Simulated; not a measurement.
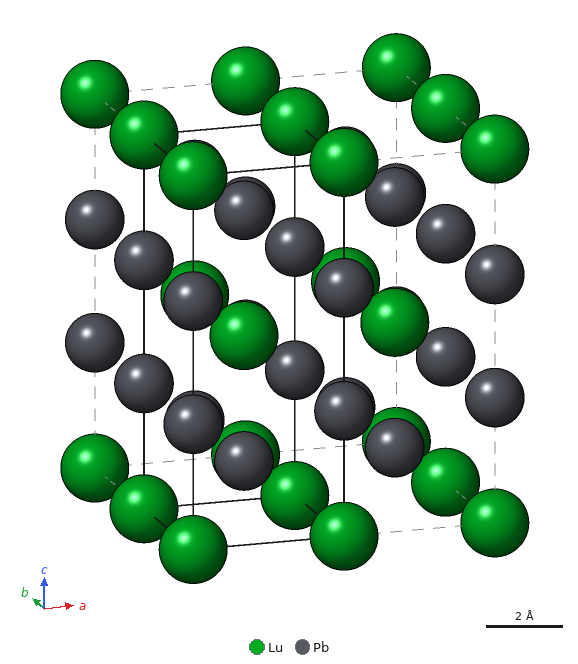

A spheres-only picture of a crystal structure, seen slightly off an axis. The solid frame is a single conventional unit cell within a 2×2×1 block. Cell: a = 4.191 Å, b = 4.191 Å, c = 10.258 Å, α = 90.00°, β = 90.00°, γ = 90.00°.

- The formula is LuPb$_{2}$.
- The symmetry is that of I4/mmm (No. 139), on a body-centred tetragonal lattice.
- Atoms per cell: 6 (2 Lu, 4 Pb).
- Each Lu has ten Pb at about 3.4 Å. Each Pb has five Lu and five Pb (about 3.4 Å to Lu, 3.4 Å to Pb).

Source of the structure: a structure type known for this compound. Earlier steps of the study may have refined or changed the cell and positions. It went into a calculation with the program.

Run time: the r2SCAN single point behind this (3 atoms in its input) took 11 s on 4 threads of Intel Xeon Platinum 8488C (Sapphire Rapids), with a peak memory of 1.2 GiB. The host was shared, and the program was a development build.
